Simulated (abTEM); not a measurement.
# Rocking curve of the 001 reflection of TiB₂

TiB₂ (space group P6/mmm, No. 191), with a = 3.033 Å and c = 3.223 Å. A beam of 300 keV electrons is tilted in steps through the Bragg condition of 001 (1.0 on the axis, a tilt of 3.05 mrad), in a multislice simulation (abTEM) with the atoms at rest. It is also turned 46 mrad off the zone axis [100], so that at the Bragg condition 87 % or more of the intensity stays in the row of reflections through the direct beam and 001.

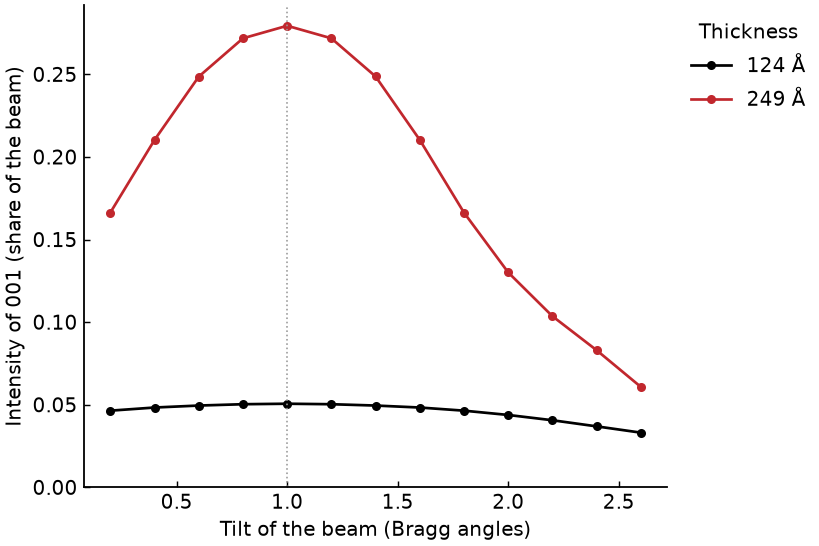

Behind 124 Å the curve is a single broad hump of 5.1 %. Behind 249 Å the highest value shown is 28 %, at the Bragg condition. The potential includes the change by bonding. With free atoms alone the curve for 249 Å would differ by up to 44 % of its highest value; such differences let electron diffraction measure bonding.

Run time: 38 s on 1 thread of Intel Xeon at 2.80GHz (Skylake/Cascade Lake), shared host (abTEM, rocking curves, TiB2).
